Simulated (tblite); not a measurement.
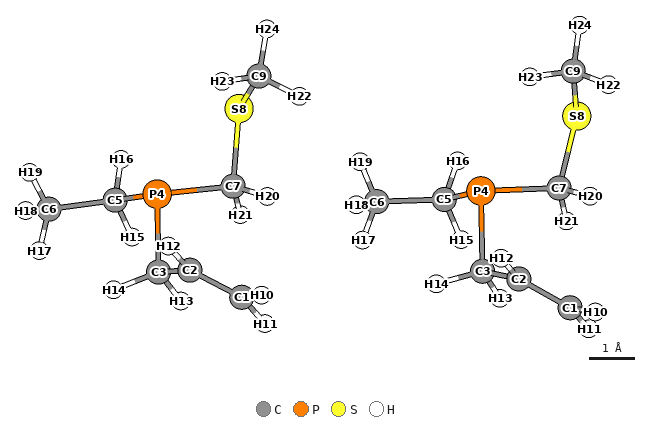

Two geometries of C7H15PS, drawn at one scale. One is the start of a relaxation, the other its converged end. Style: ball-and-stick. Shown at a tilt.

Level of theory: GFN2-xTB geometry optimisation, gas phase (tblite). 

Q: Which of the two is the end point?

A: The right one is the relaxed one. The largest move after the best rigid fit is that of H23, 0.60 Å. Largest moves by element: H 0.60 Å, S 0.34 Å, C 0.32 Å, P 0.18 Å. Near-neighbour distances that change, for instance: C3–P4 1.825 → 1.875 Å, P4–C7 1.830 → 1.867 Å, P4–C5 1.833 → 1.861 Å, C1–C2 1.342 → 1.321 Å. Bond angles that change, for instance: C2–C3–P4 103.2° → 110.3°, P4–C7–S8 104.8° → 111.9°, P4–C3–H14 111.8° → 106.2°. The energy falls by 23.3 kJ/mol in 139 geometry steps. The run took 1.4 s on 1 thread of Arm Neoverse V1, on a shared host.
